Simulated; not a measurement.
A series of calculations on AlSiH4OF

**1. Relaxation**

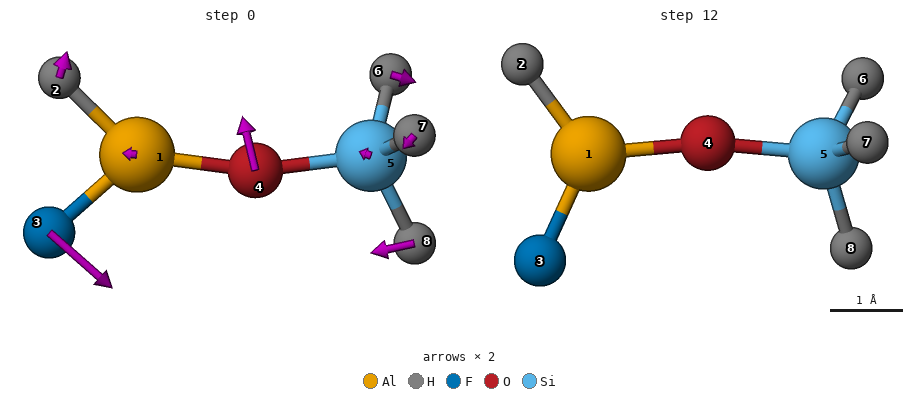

The structure of AlSiH$_{4}$OF before (left) and after (right) a relaxation, at one scale. The purple arrows give the displacements, 2 times their true length.

A ball-and-stick model, seen face on.

The run was meant to prepare an end point of a later path (reaction) calculation, from a guessed geometry; whether the relaxed structure still is that end point isn't judged here.

Theory: RKS PBE0-D4/6-31G*. (no spin polarisation; force threshold 0.03 eV/Å; at most 50 steps)

Question: Summarise the run.

Answer: The energy falls by 61.6 kJ/mol in 9 accepted moves (12 points after the start). The largest force component goes from 1.5 to 0.0061 eV/Å. The line search rejected the trial steps at points 3, 7, 10 of the run, counted from 0. The atom that moves furthest after the best rigid fit is F3 (0.60 Å). By element the largest moves are F 0.60 Å, O 0.40 Å, H 0.32 Å, Al 0.11 Å, Si 0.09 Å. Some distances before and after: Al1–H2 1.542 → 1.571 Å, Al1–O4 1.677 → 1.687 Å, O4–Si5 1.646 → 1.641 Å. Bond angles that change, for instance: H2–Al1–F3 86.3° → 119.2°, H2–Al1–O4 142.8° → 121.4°, F3–Al1–O4 130.9° → 119.4°. Cost: 19 s on 1 thread of AMD EPYC 9R45 96-Core Processor (Zen 5), on a shared host, peak memory 0.19 GiB.

**2. Relaxation**

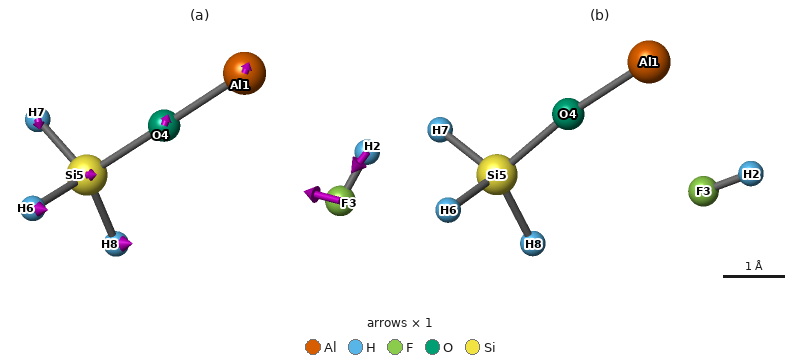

The structure of AlSiH₄OF before (left) and after (right) a relaxation, at one scale. The purple arrows give the displacements, at their true length.

Style: ball-and-stick. Shown at a tilt.

The run was meant to prepare an end point of a later path (reaction) calculation, from a guessed geometry; whether the relaxed structure still is that end point isn't judged here.

These are results of RKS PBE0-D4/6-31G*, not measurements. (no spin polarisation; force threshold 0.03 eV/Å; at most 50 steps)

Question: Summarise the run.

Answer: The energy falls by 1.22 kcal/mol in 12 accepted moves (13 points after the start). Largest force component: 0.19 eV/Å at the start, 0.024 eV/Å at the end. The line search rejected the trial step at point 1 of the run, counted from 0. The largest move after the best rigid fit is that of F3, 0.73 Å. Largest moves by element: F 0.73 Å, H 0.46 Å, O 0.20 Å, Al 0.20 Å, Si 0.19 Å. Some distances before and after: Al1–F3 2.885 → 2.446 Å, Al1–O4 1.715 → 1.723 Å, H2–F3 0.931 → 0.938 Å, O4–Si5 1.647 → 1.641 Å. Among the angles between lasting bonds that change: Al1–O4–Si5 179.3° → 172.3°.

Limits of the set-up: the start holds two separate molecules, 2.8 Å apart at their closest, whose relative position is a soft coordinate.

**3. Path**

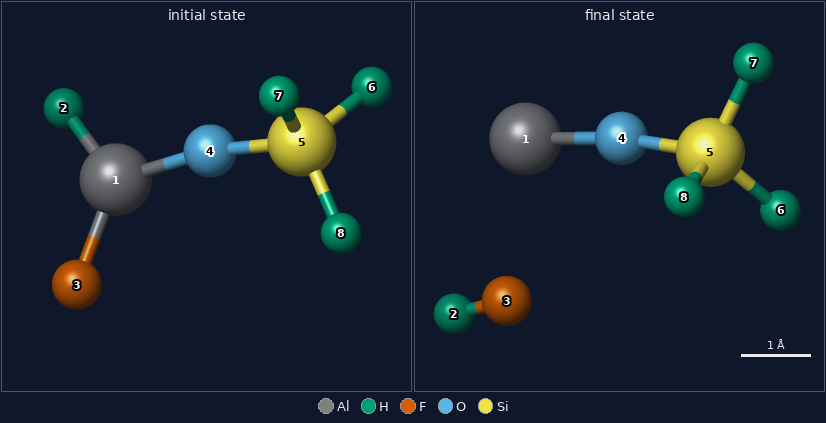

The two relaxed end points of a path for AlSiH$_{4}$OF. Style: ball-and-stick. Shown at a tilt.

Computed with RKS PBE0-D4/6-31G*.

Run with 9 movable images; climbing image; force threshold 0.03 eV/Å; iteration limit 60.

Start:
```xyz
8

Al    0.3245   -0.0604    0.3062
H     0.7875    0.1046    1.7988
F     1.3392    0.4093   -0.9066
O    -1.1849   -0.7059   -0.0807
Si   -2.5720   -1.2888   -0.7362
H    -3.0056   -2.5097   -0.0013
H    -3.6499   -0.2651   -0.6409
H    -2.3802   -1.6442   -2.1704
```

End:
```xyz
8

Al   -0.5541    0.8884    0.8445
H     1.9837   -0.1853    0.4832
F     1.2348   -0.6092    0.1112
O    -1.6923   -0.1254    0.0414
Si   -2.6043   -1.2157   -0.7778
H    -2.6218   -2.5334   -0.0767
H    -4.0153   -0.7436   -0.9019
H    -2.0718   -1.4361   -2.1550
```

Question: Predict the minimum-energy path and its barrier.

Answer: The energy climbs by 305.4 kJ/mol to image 5 and then falls by 65.9 kJ/mol, so the end point sits at +239.5 kJ/mol. Breaking: Al1–F3 (1.65 → 1.85 at the top → 2.45 Å), Al1–H2 (1.57 → 1.73 at the top → 2.78 Å). Forming: H2–F3 (2.78 → 1.24 at the top → 0.94 Å). The band converged in 31 iterations, with a climbing image at the top. At the top, the vibrational analysis gives one imaginary mode (1251i cm⁻¹), as a transition state must have.

Energies of the converged images:

| image | path (Å) | E (kJ/mol) |
| --- | --- | --- |
| 0 | 0.00 | 0.0 |
| 1 | 0.56 | 0.0 |
| 2 | 1.13 | 0.7 |
| 3 | 1.69 | 29.7 |
| 4 | 2.25 | 162.4 |
| 5 | 2.82 | 305.4 |
| 6 | 3.30 | 251.7 |
| 7 | 3.79 | 241.5 |
| 8 | 4.28 | 240.1 |
| 9 | 4.77 | 239.7 |
| 10 | 5.25 | 239.5 |

The geometry at the top of the path:

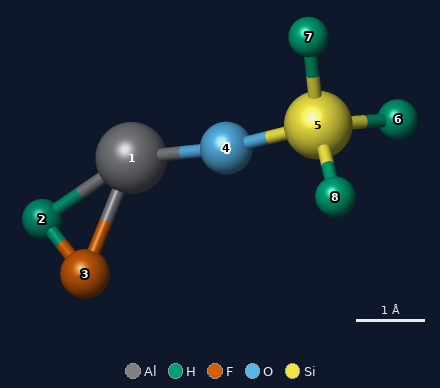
